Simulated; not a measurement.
# MgAl2C2: a trial structure relaxed

Where does MgAl2C2 go from the start given, random cell with space group Cmm2 (No. 35)?

Program: an electronic-structure code. Level of theory: DFT PBE, scalar-relativistic, plane waves, PAW. These are calculated values, not measurements.

## 1. The system as given

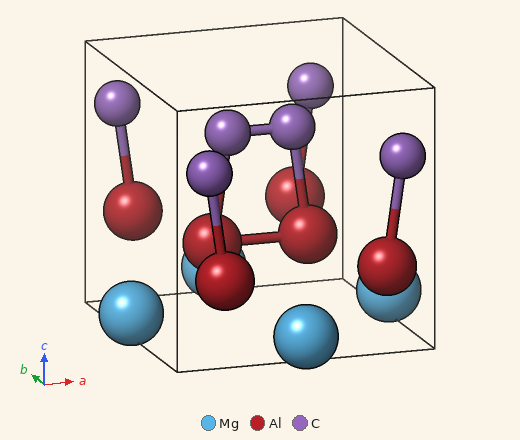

The starting structure, seen slightly off an axis (magnesium blue, aluminium red, carbon purple). The cell drawn here is the conventional one.

Coordinates:

```
Mg Al C
1.0
     2.43074   -2.51109    0.00000
     2.43074    2.51109    0.00000
     0.00000    0.00000    4.82709
Mg Al C
1 2 2
Cartesian
  2.4307 0.0000 4.3839
  0.9003 0.0000 3.2181
  3.9612 0.0000 3.2181
  0.6077 0.0000 1.2068
  4.2538 0.0000 1.2068
```

## 2. Rough relaxation on the coarse mesh

Contents of input.yaml:

```yaml
crystal:
  lattice:
    - [2.4307368873, -2.5110922341, 0.0]
    - [2.4307368873, 2.5110922341, 0.0]
    - [0.0, 0.0, 4.8270861202]
  atoms:
    - { symbol: Mg, position: [0.5, 0.5, 0.9081850423] }
    - { symbol: Al, position: [0.1851928729, 0.1851928729, 0.6666666667] }
    - { symbol: Al, position: [0.8148071271, 0.8148071271, 0.6666666667] }
    - { symbol: C, position: [0.125, 0.125, 0.25] }
    - { symbol: C, position: [0.875, 0.875, 0.25] }
basis:
  ecutwfc: 420
kpoints:
  mp_grid: { grid: [6, 6, 4] }
hamiltonian:
  xc: pbe
scf:
  occupations: { method: gaussian, width: 0.1 }
  lower_state_search: "off"
output:
  forces: true
  stress: true
  eigenvalues: true
relax:
  adjacent_minimum: "off"
  f_tol: 0.04
  max_steps: 70
  cell: { stress_tol: 0.4 }
```

Command:

```sh
> dft run input.yaml --threads 1 --pin off --max-ram 2560MiB --backend cpu --events-out ev --progress --plain --runs-dir out
```

What it wrote:

```text
Warning: RAYON_NUM_THREADS=1 ignored (pool sized by the plan → 1); use --threads N
Engine: dft, x86_64-unknown-linux-gnu
Pseudopotentials: kind: paw
Pseudopotential: Mg, paw, valence charge 10, recommended cutoff 420 eV (normal), Mg.paw
Pseudopotential: Al, paw, valence charge 3, recommended cutoff 420 eV (normal), Al.paw
Pseudopotential: C, paw, valence charge 4, recommended cutoff 420 eV (normal), C.paw
Functional definition: PBE
  parameter kappa = 0.804
  parameter beta = 0.06672455060314922
  exchange = pbe_x(kappa = kappa, mu = beta*pi^2/3)
  correlation = pbe_c(beta = beta)
Crystal: 5 atoms, lattice volume = 58.927 Å³
Basis set: ecut = 420 eV, 1141 PW (Γ), exchange–correlation on 48×48×72 points (8 copies of the dense FFT grid, shifted against one another)
Bands: 17, of which v1, the nominal top of the filled ones, is band 12 counted from 1 (11 counted from 0)
Symmetry: 4 space group operations
Space group: Cmm2 (ITA 35), of the structure as read, at distance tolerance 3.9e-5 Å
k-points: 39 of 144 (time reversal used)
Non-local potential: Mg, projectors of the file, l = 0: 3, l = 1: 2, l = 2: 1
Non-local potential: Al, projectors of the file, l = 0: 2, l = 1: 2, l = 2: 1
Non-local potential: C, projectors of the file, l = 0: 2, l = 1: 2, l = 2: 1
PAW form: soft (Blöchl's): semilocal exchange-correlation on the pseudo side does not see the compensation charge
PAW one-centre angular grid: Mg, 110 points (default); XC on 64 Gauss nodes
PAW one-centre angular grid: Al, 110 points (default); XC on 64 Gauss nodes
PAW one-centre angular grid: C, 110 points (default); XC on 64 Gauss nodes
Initial density: superposition of atomic densities (neutral atoms: chi_scale 0, normalization atom), corrected by the library's trained network
Initial wavefunctions: pseudopotential atomic-orbital guess
Functional: x = pbe(κ = 0.804, μ = 0.2195149727645171), c = pbe(β = 0.06672455060314922)
SCF iter   1: F=—  HF=-3486.572474 eV  |F-HF|=—  |Δ(HF+E_count)|=         —  Δρ=7.58e-3  dr2=4.31e-2  ethr=1.77e-3  ⟨swp⟩=6.8  Hψ=4153  notcnv=0
preconditioner: auto → none  [insulator: Δε(μ)=0.116 eV  Ē_g=9.273 eV  σ=0.100 eV  W_gap=0.58  n_scr=14 (ndim 8)  ℏωp=19.3 eV  f_vac=0.000  D(μ)=0.44/eV (n_scr^D=0)  ε∞_Penn≈5.4]
SCF iter   2: F=—  HF=-3486.565791 eV  |F-HF|=—  |Δ(HF+E_count)|=   6.68e-3  Δρ=3.16e-3  dr2=5.70e-3  ethr=1.80e-4  ⟨swp⟩=2.2  Hψ=1139  notcnv=0  defer=1
SCF iter   3: F=—  HF=-3486.565544 eV  |F-HF|=—  |Δ(HF+E_count)|=   2.47e-4  Δρ=1.46e-3  dr2=8.58e-4  ethr=2.37e-5  ⟨swp⟩=2.0  Hψ=846  notcnv=0  defer=1
SCF iter   4: F=—  HF=-3486.565788 eV  |F-HF|=—  |Δ(HF+E_count)|=   2.45e-4  Δρ=2.69e-4  dr2=1.64e-5  ethr=3.58e-6  ⟨swp⟩=2.1  Hψ=880  notcnv=0  defer=1
SCF iter   5: F=—  HF=-3486.566116 eV  |F-HF|=—  |Δ(HF+E_count)|=   3.28e-4  Δρ=4.38e-5  dr2=9.72e-7  ethr=6.83e-8  ⟨swp⟩=2.0  Hψ=944  notcnv=0  defer=1
SCF iter   6: F=-3486.566116 eV  HF=-3486.566116 eV  |F-HF|=1.08e-8  |Δ(HF+E_count)|=   3.42e-7  Δρ=8.89e-6  dr2=2.82e-8  ethr=4.17e-10  ⟨swp⟩=8.6  Hψ=3874  notcnv=0
SCF 1 converged in 6 iterations: F = -3486.566116 eV  dr2 = 2.82e-8
relax step   1: F+E_penalty+E_count = -3486.56611647 eV  Δ(F+E_penalty+E_count) = +0.000e0 eV  max|allowed force component| = 1.353e1 eV/Å  Δτ_max = 0.0000 Å  P = +69.341 GPa  Ω = 58.927 Å³  (6 SCF iters, dr2 threshold 1.00e-7 eV, accepted)
Crystal: 5 atoms, lattice volume = 62.919 Å³
Basis set: ecut = 420 eV, 1217 PW (Γ), exchange–correlation on 48×48×72 points (8 copies of the dense FFT grid, shifted against one another)
Initial density: handed on by an earlier stage of this run
Initial wavefunctions: those handed on with the density
iter 1 solved again at ethr=9.29e-4 eV; its pass at ethr=3.10e-3 eV (dr2=2.23e-1 eV) is discarded
SCF iter   1: F=—  HF=-3492.431295 eV  |F-HF|=—  |Δ(HF+E_count)|=         —  Δρ=2.02e-2  dr2=2.23e-1  ethr=9.29e-4  ⟨swp⟩=1.0  Hψ=4489  notcnv=0
preconditioner: auto → none  [insulator: Δε(μ)=0.114 eV  Ē_g=8.958 eV  σ=0.100 eV  W_gap=0.56  n_scr=14 (ndim 8)  ℏωp=18.7 eV  f_vac=0.000  D(μ)=0.69/eV (n_scr^D=2)  ε∞_Penn≈5.4]
SCF iter   2: F=—  HF=-3492.349820 eV  |F-HF|=—  |Δ(HF+E_count)|=   8.15e-2  Δρ=6.91e-3  dr2=1.54e-2  ethr=9.29e-4  ⟨swp⟩=2.3  Hψ=1100  notcnv=0
SCF iter   3: F=—  HF=-3492.346729 eV  |F-HF|=—  |Δ(HF+E_count)|=   3.09e-3  Δρ=1.90e-3  dr2=1.04e-3  ethr=6.40e-5  ⟨swp⟩=2.6  Hψ=1171  notcnv=0
SCF iter   4: F=—  HF=-3492.346844 eV  |F-HF|=—  |Δ(HF+E_count)|=   1.15e-4  Δρ=2.64e-4  dr2=6.96e-5  ethr=4.32e-6  ⟨swp⟩=2.6  Hψ=1045  notcnv=0
SCF iter   5: F=—  HF=-3492.346791 eV  |F-HF|=—  |Δ(HF+E_count)|=   5.30e-5  Δρ=1.06e-4  dr2=1.64e-5  ethr=2.90e-7  ⟨swp⟩=2.0  Hψ=881  notcnv=0
SCF iter   6: F=—  HF=-3492.346788 eV  |F-HF|=—  |Δ(HF+E_count)|=   3.17e-6  Δρ=3.35e-5  dr2=7.53e-7  ethr=6.81e-8  ⟨swp⟩=2.0  Hψ=836  notcnv=0
SCF iter   7: F=-3492.346788 eV  HF=-3492.346788 eV  |F-HF|=6.60e-9  |Δ(HF+E_count)|=   7.23e-8  Δρ=8.15e-6  dr2=4.63e-8  ethr=2.08e-9  ⟨swp⟩=6.9  Hψ=3155  notcnv=0
SCF 2 converged in 7 iterations: F = -3492.346788 eV  dr2 = 4.63e-8
relax step   2: F+E_penalty+E_count = -3492.34678774 eV  Δ(F+E_penalty+E_count) = -5.781e0 eV  max|allowed force component| = 9.028e0 eV/Å  Δτ_max = 0.1883 Å  P = +37.528 GPa  Ω = 62.919 Å³  energy of the carried Pulay correction = -5.254e-3 eV  (7 SCF iters, dr2 threshold 5.00e-7 eV, accepted)
Crystal: 5 atoms, lattice volume = 66.034 Å³
Basis set: ecut = 420 eV, 1285 PW (Γ), exchange–correlation on 48×48×72 points (8 copies of the dense FFT grid, shifted against one another)
iter 1 solved again at ethr=7.32e-4 eV; its pass at ethr=3.10e-3 eV (dr2=1.76e-1 eV) is discarded
SCF iter   1: F=—  HF=-3495.258260 eV  |F-HF|=—  |Δ(HF+E_count)|=         —  Δρ=1.50e-2  dr2=1.76e-1  ethr=7.32e-4  ⟨swp⟩=1.0  Hψ=4287  notcnv=0
preconditioner: auto → Kerker (q_TF=auto, 2.305 Å⁻¹)  [metal: Δε(μ)=0.040 eV  Ē_g=8.800 eV  σ=0.100 eV  W_gap=0.22  n_scr=14 (ndim 8)  ℏωp=18.3 eV  f_vac=0.000  D(μ)=1.41/eV (n_scr^D=6)]
SCF iter   2: F=—  HF=-3495.222393 eV  |F-HF|=—  |Δ(HF+E_count)|=   3.59e-2  Δρ=8.10e-3  dr2=5.97e-2  ethr=7.32e-4  ⟨swp⟩=1.9  Hψ=720  notcnv=0
SCF iter   3: F=—  HF=-3495.205916 eV  |F-HF|=—  |Δ(HF+E_count)|=   1.65e-2  Δρ=1.17e-3  dr2=2.13e-3  ethr=2.49e-4  ⟨swp⟩=2.8  Hψ=1204  notcnv=0
SCF iter   4: F=—  HF=-3495.205304 eV  |F-HF|=—  |Δ(HF+E_count)|=   6.12e-4  Δρ=3.51e-4  dr2=1.34e-4  ethr=8.86e-6  ⟨swp⟩=2.3  Hψ=1094  notcnv=0
SCF iter   5: F=—  HF=-3495.205343 eV  |F-HF|=—  |Δ(HF+E_count)|=   3.90e-5  Δρ=1.12e-4  dr2=1.57e-5  ethr=5.59e-7  ⟨swp⟩=2.6  Hψ=1001  notcnv=0
SCF iter   6: F=—  HF=-3495.205344 eV  |F-HF|=—  |Δ(HF+E_count)|=   1.57e-6  Δρ=3.08e-5  dr2=7.94e-7  ethr=6.52e-8  ⟨swp⟩=2.8  Hψ=1127  notcnv=0
SCF iter   7: F=-3495.205345 eV  HF=-3495.205345 eV  |F-HF|=6.87e-10  |Δ(HF+E_count)|=   3.18e-7  Δρ=1.10e-5  dr2=7.99e-8  ethr=2.08e-9  ⟨swp⟩=5.8  Hψ=3229  notcnv=0
SCF 3 converged in 7 iterations: F = -3495.205345 eV  dr2 = 7.99e-8
relax step   3: F+E_penalty+E_count = -3495.20534462 eV  Δ(F+E_penalty+E_count) = -2.859e0 eV  max|allowed force component| = 5.270e0 eV/Å  Δτ_max = 0.1949 Å  P = +20.263 GPa  Ω = 66.034 Å³  energy of the carried Pulay correction = -9.123e-3 eV  (7 SCF iters, dr2 threshold 5.00e-7 eV, accepted)
[... from here on, the SCF cycles and remarks between the steps are left out ...]
relax step   4: F+E_penalty+E_count = -3496.69884431 eV  Δ(F+E_penalty+E_count) = -1.493e0 eV  max|allowed force component| = 2.479e0 eV/Å  Δτ_max = 0.1949 Å  P = +9.871 GPa  Ω = 69.058 Å³  energy of the carried Pulay correction = -1.270e-2 eV  (7 SCF iters, dr2 threshold 5.00e-7 eV, accepted)
relax step   5: F+E_penalty+E_count = -3497.34444451 eV  Δ(F+E_penalty+E_count) = -6.456e-1 eV  max|allowed force component| = 1.448e0 eV/Å  Δτ_max = 0.1950 Å  P = +3.243 GPa  Ω = 73.300 Å³  energy of the carried Pulay correction = -1.744e-2 eV  (7 SCF iters, dr2 threshold 5.00e-7 eV, accepted)
relax step   6: F+E_penalty+E_count = -3497.47446355 eV  Δ(F+E_penalty+E_count) = -1.300e-1 eV  max|allowed force component| = 4.050e-1 eV/Å  Δτ_max = 0.1235 Å  P = -1.247 GPa  Ω = 77.770 Å³  energy of the carried Pulay correction = -2.213e-2 eV  (6 SCF iters, dr2 threshold 5.00e-7 eV, accepted)
relax step   7: F+E_penalty+E_count = -3497.49091338 eV  Δ(F+E_penalty+E_count) = -1.645e-2 eV  max|allowed force component| = 1.652e-1 eV/Å  Δτ_max = 0.0323 Å  P = -0.342 GPa  Ω = 76.185 Å³  energy of the carried Pulay correction = -2.050e-2 eV  (6 SCF iters, dr2 threshold 5.00e-7 eV, accepted)
relax step   8: F+E_penalty+E_count = -3497.49259872 eV  Δ(F+E_penalty+E_count) = -1.685e-3 eV  max|allowed force component| = 3.195e-2 eV/Å  Δτ_max = 0.0075 Å  P = -0.043 GPa  Ω = 75.925 Å³  energy of the carried Pulay correction = -2.023e-2 eV  (5 SCF iters, dr2 threshold 5.00e-7 eV, accepted)
relax step   9: F+E_penalty+E_count = -3497.55704330 eV  Δ(F+E_penalty+E_count) = -6.444e-2 eV  max|allowed force component| = 8.314e-2 eV/Å  Δτ_max = 0.0000 Å  P = +0.830 GPa  Ω = 75.925 Å³  stress off target by 1.04e0 GPa  SCF on the basis re-selected at this cell (its energy is not comparable with the rows above)  (5 SCF iters)
relax step  10: F+E_penalty+E_count = -3497.56034940 eV  Δ(F+E_penalty+E_count) = -3.306e-3 eV  max|allowed force component| = 7.781e-2 eV/Å  Δτ_max = 0.0092 Å  P = +0.016 GPa  Ω = 77.248 Å³  energy of the carried Pulay correction = -1.347e-3 eV  (5 SCF iters, dr2 threshold 5.00e-7 eV, accepted)
relax step  11: F+E_penalty+E_count = -3497.56049492 eV  Δ(F+E_penalty+E_count) = -1.455e-4 eV  max|allowed force component| = 1.257e-1 eV/Å  Δτ_max = 0.0036 Å  P = +0.151 GPa  Ω = 77.568 Å³  energy of the carried Pulay correction = -1.695e-3 eV  (5 SCF iters, dr2 threshold 3.78e-7 eV, accepted)
relax step  12: F+E_penalty+E_count = -3497.56053835 eV  Δ(F+E_penalty+E_count) = -4.343e-5 eV  max|allowed force component| = 7.815e-3 eV/Å  Δτ_max = 0.0011 Å  P = -0.027 GPa  Ω = 77.671 Å³  energy of the carried Pulay correction = -1.813e-3 eV  (4 SCF iters, dr2 threshold 5.00e-7 eV, accepted)
iter 1 solved again at ethr=2.75e-8 eV; its pass at ethr=3.10e-3 eV (dr2=6.61e-6 eV) is discarded
SCF iter   1: F=—  HF=-3497.562615 eV  |F-HF|=—  |Δ(HF+E_count)|=         —  Δρ=7.91e-5  dr2=9.32e-7  ethr=2.75e-8  ⟨swp⟩=3.8  Hψ=5761  notcnv=0
preconditioner: auto → Kerker (q_TF=auto, 2.243 Å⁻¹)  [metal: Δε(μ)=0.060 eV  Ē_g=8.304 eV  σ=0.100 eV  W_gap=0.32  n_scr=14 (ndim 8)  ℏωp=16.9 eV  f_vac=0.000  D(μ)=1.47/eV (n_scr^D=6)]
SCF iter   2: F=—  HF=-3497.562489 eV  |F-HF|=—  |Δ(HF+E_count)|=   1.27e-4  Δρ=4.18e-5  dr2=2.46e-7  ethr=3.88e-9  ⟨swp⟩=2.1  Hψ=1068  notcnv=0
SCF iter   3: F=—  HF=-3497.562490 eV  |F-HF|=—  |Δ(HF+E_count)|=   1.85e-6  Δρ=5.03e-6  dr2=2.07e-8  ethr=1.03e-9  ⟨swp⟩=2.0  Hψ=971  notcnv=0
SCF iter   4: F=—  HF=-3497.562490 eV  |F-HF|=—  |Δ(HF+E_count)|=   8.23e-9  Δρ=1.20e-6  dr2=3.60e-9  ethr=1.33e-11  ⟨swp⟩=5.8  Hψ=2794  notcnv=0
SCF iter   5: F=-3497.562490 eV  HF=-3497.562490 eV  |F-HF|=2.59e-11  |Δ(HF+E_count)|=  4.84e-10  Δρ=3.27e-7  dr2=7.38e-11  ethr=1.33e-11  ⟨swp⟩=4.1  Hψ=2083  notcnv=0
SCF 13 converged in 5 iterations: F = -3497.562490 eV  dr2 = 7.38e-11
relax step  13: F+E_penalty+E_count = -3497.56249037 eV  Δ(F+E_penalty+E_count) = -1.952e-3 eV  max|allowed force component| = 8.827e-3 eV/Å  Δτ_max = 0.0000 Å  P = -0.021 GPa  Ω = 77.671 Å³  stress off target by 6.32e-2 GPa  SCF on the basis re-selected at this cell (its energy is not comparable with the rows above)  (5 SCF iters)
basis re-selected at this cell: Δ(F+E_penalty+E_count) = -1.952e-3 eV, ΔP = +0.005 GPa vs the last step (what re-selecting the basis moved, of the pressure what is left beyond the Pulay correction that the steps carried, after the strain that the cell walked since its last selection, with what the two solves' SCF thresholds leave and, on support functions, any second-order correction that the steps lacked; it is no measure of the basis error at this ecutwfc). This SCF's stress stands 6.32e-2 GPa from its target on what of the cell is left free (relax.cell.stress_tol is 4.00e-1 GPa) and its largest allowed force component is 8.83e-3 eV/Å (relax.f_tol is 4.00e-2 eV/Å): within both
SCF converged after 5 iterations
Free energy (F): -3497.562490 eV
Harris-Foulkes:  -3497.562490 eV  (|F-HF|=2.59e-11)
Internal energy: -3497.555165 eV  (E = F + TS)
E sigma→0 (E₀):  -3497.558828 eV
Entropy (-TS):   -0.007325 eV (-1.465 meV/atom)
Fermi energy:    6.377925 eV
--- Per-component energies (eV) ---
  E_band       = -348.017119
  E_kinetic    = 291.145190
  E_local      = -2180.664649  (includes V_loc(G=0)·N_el)
  E_nonlocal   = 172.720535
  E_hartree    = 813.096736
  E_xc         = -201.120545
  E_vxc        = -209.638063  (∫ρ·V_xc dr)
  E_paw        = -1424.844102  (= ΣΔE_a)
  E_vpaw       = -47.773526  (= ΣTr[D̂ρ^β])
  E_aug_tail   = 0.000006  (compensation charges beyond the density's cutoff)
  E_ewald      = -967.888337
  E_smearing   = -0.007325  (= −TS)
  E_closure    = -0.000000  (closes the sum)
  Σ components = -3497.562490   (vs F -3497.562490, Δ=0.00e0)
--- Forces (eV/Å), atoms counted from 1 ---
  atom   1  Mg     0.00000000     0.00000000     0.00444923
  atom   2  Al    -0.00065834     0.00000000    -0.00364982
  atom   3  Al     0.00065834     0.00000000    -0.00364982
  atom   4  C     -0.00882689     0.00000000     0.00142753
  atom   5  C      0.00882689     0.00000000     0.00142753
  max |Σ_I F_I| component: 4.65e-6 eV/Å
--- Stress (GPa, compression-positive) ---
       -0.063192       0.000000       0.000000
        0.000000       0.007986       0.000000
        0.000000       0.000000      -0.009283
  P = ⅓ Tr σ = -0.0215 GPa (-0.215 kbar)
--- Band table (eV; the first three rows and the last of 39) ---
  k-point 0: bands = ["-69.8173", "-36.6186", "-36.6093", "-36.4867", "-8.7524", "-1.8726", "0.3042", "0.6459", "1.7061", "3.3326", "5.6105", "6.8553", "7.9862", "8.0092", "8.7562", "9.7332", "9.7705"]
  k-point 1: bands = ["-69.8173", "-36.6187", "-36.6093", "-36.4867", "-8.7301", "-2.1403", "0.3286", "0.5399", "2.4039", "3.3539", "5.7987", "6.7191", "7.3946", "7.9225", "8.1681", "9.5688", "10.7574"]
  k-point 2: bands = ["-69.8173", "-36.6187", "-36.6093", "-36.4867", "-8.7072", "-2.3712", "0.3536", "0.5094", "3.0290", "3.3760", "6.0720", "7.0166", "7.0510", "7.2507", "7.5833", "9.4132", "11.6922"]
  k-point 38: bands = ["-69.8172", "-36.6183", "-36.6111", "-36.4889", "-8.1566", "-1.6537", "0.8074", "0.8147", "1.9614", "2.5563", "3.2475", "3.5989", "6.0916", "8.1048", "8.8674", "10.8425", "11.4207"]
--- Relaxed structure (11 steps of the walk, 11 accepted, 2 SCFs on fresh bases) ---
  F+E_penalty+E_count = -3497.56249037 eV   max|allowed force component| = 8.827e-3 eV/Å   (the final SCF, on the basis selected at the relaxed cell)
  cell:  # Å, volume = 77.6707 Å³
    - [2.730103771055181, -2.649662313911049, 0.0]
    - [2.730103771055181, 2.649662313911049, 0.0]
    - [0.0, 0.0, 5.368556549728013]
  atoms:
    - { symbol: Mg, position: [0.5, 0.5, 1.1001105009346026] }
    - { symbol: Al, position: [0.24153135706920215, 0.24153135706920215, 0.6111408807528224] }
    - { symbol: Al, position: [0.7584686429307979, 0.7584686429307979, 0.6111408807528224] }
    - { symbol: C, position: [0.11874889917416198, 0.11874889917416198, 0.20956305662987648] }
    - { symbol: C, position: [0.8812511008258378, 0.8812511008258378, 0.20956305662987648] }
```

Run time: 59 s. Hardware: 1 thread of Intel Xeon Platinum 8259CL at 2.50GHz (Skylake/Cascade Lake), shared host; peak memory 0.44 GiB.

The steps of the relaxation:

```csv
step,energy from step 1 (eV/cell),largest force component (eV/Å),pressure (GPa),volume (Å³)
1,0.0000,13.5255,69.34,58.93
2,-5.7807,9.0282,37.53,62.92
3,-8.6392,5.2697,20.26,66.03
4,-10.1327,2.4789,9.87,69.06
5,-10.7783,1.4480,3.24,73.30
6,-10.9083,0.4050,-1.25,77.77
7,-10.9248,0.1652,-0.34,76.19
8,-10.9265,0.0320,-0.04,75.92
9,-10.9909,0.0831,0.83,75.92
10,-10.9942,0.0778,0.02,77.25
11,-10.9944,0.1257,0.15,77.57
12,-10.9944,0.0078,-0.03,77.67
13,-10.9964,0.0088,-0.02,77.67
```

Step 1 is the start. Steps 9, 13 each repeat the geometry before them on a plane-wave basis chosen anew, so the energy can jump there without any move.

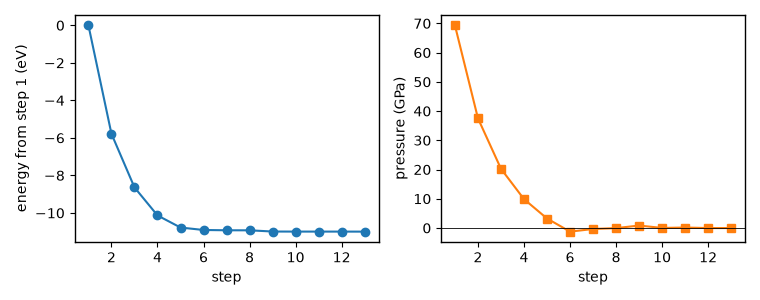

Energy and pressure along the relaxation.

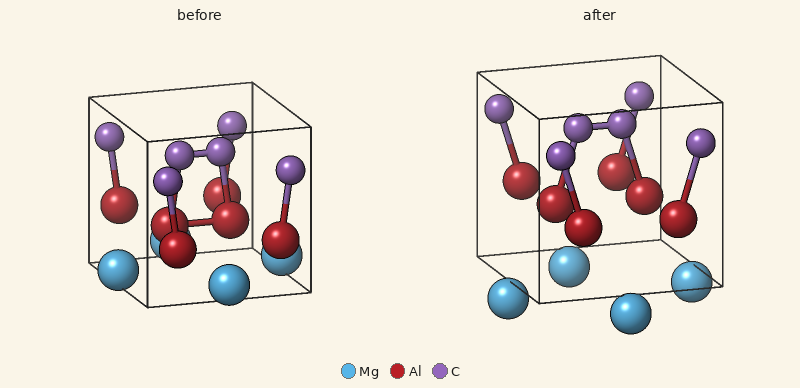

Before and after, at one scale.

Lengths and angles in the start's conventional setting:

|  | before | after | change |
| --- | --- | --- | --- |
| a (Å) | 4.861 | 5.460 | +12.3 % |
| b (Å) | 5.022 | 5.299 | +5.5 % |
| c (Å) | 4.827 | 5.369 | +11.2 % |
| volume (Å³/atom) | 11.79 | 15.53 | +31.8 % |
| shortest distance (Å) | 1.215 | 1.297 | +6.7 % |
| space group (0.01 Å) | Cmm2 | Cmm2 | same |

The run keeps the 4 symmetry operations of the start, so it could not have lowered the symmetry.

[end of part 1 of 2]
